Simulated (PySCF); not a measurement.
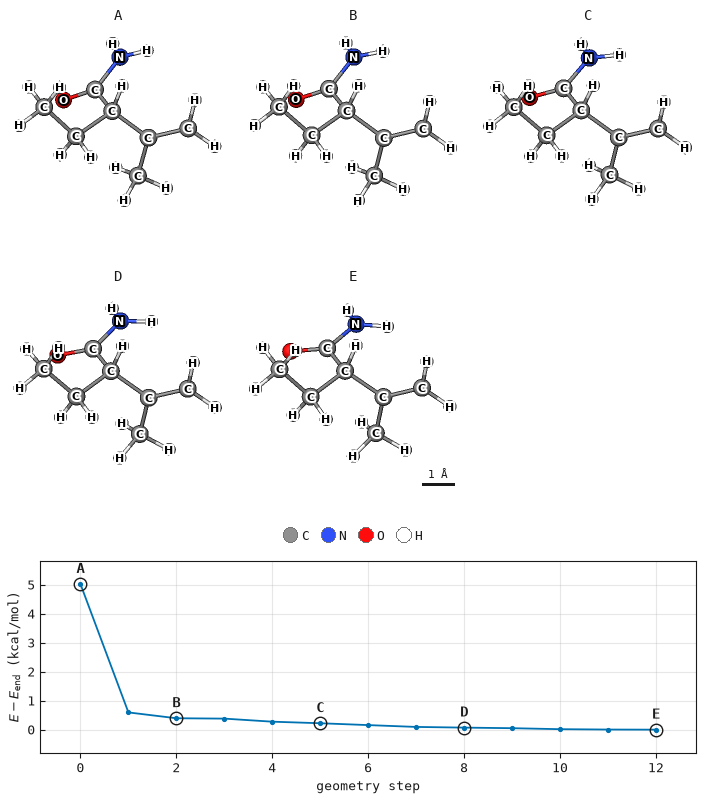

Frames of a relaxation of C7H13NO, marked on the history of the run. A ball-and-stick model, seen at a tilt.

The start comes from GFN2-xTB. Its atoms were then displaced at random by about 0.01 Å.

Level of theory: PBE0-D3(BJ)/def2-SVP geometry optimisation, gas phase (PySCF 2.14.0, density-fitted response routines). 

Describe the path.

After 12 geometry steps the energy has fallen by 5.03 kcal/mol. An H atom moves most after the best rigid fit: 0.65 Å. Largest moves by element: H 0.65 Å, O 0.46 Å, N 0.27 Å, C 0.17 Å. Near-neighbour distances that change, for instance: C–C 1.472 → 1.514 Å, C–H 1.054 → 1.094 Å, C–H 1.073 → 1.103 Å, H–N 0.985 → 1.011 Å. Bond angles that change, for instance: C–C–H 111.0° → 107.3°, H–C–H 109.4° → 106.4°, C–C–H 123.9° → 121.4°. From step 0 to 2: H atoms move most (0.10 Å), energy −4.63 kcal/mol. From step 2 to 5: an H atom moves most (0.16 Å), energy −0.17 kcal/mol. From step 5 to 8: an H atom moves most (0.24 Å), energy −0.15 kcal/mol. From step 8 to 12: an H atom moves most (0.19 Å), energy −0.07 kcal/mol.

The PBE0-D3(BJ)/def2-SVP geometry optimisation behind this (22 atoms in its input) took 3.9 min of wall time on one thread of Intel Xeon Platinum 8488C, with a peak memory of 0.79 GiB. The host was shared with other jobs.
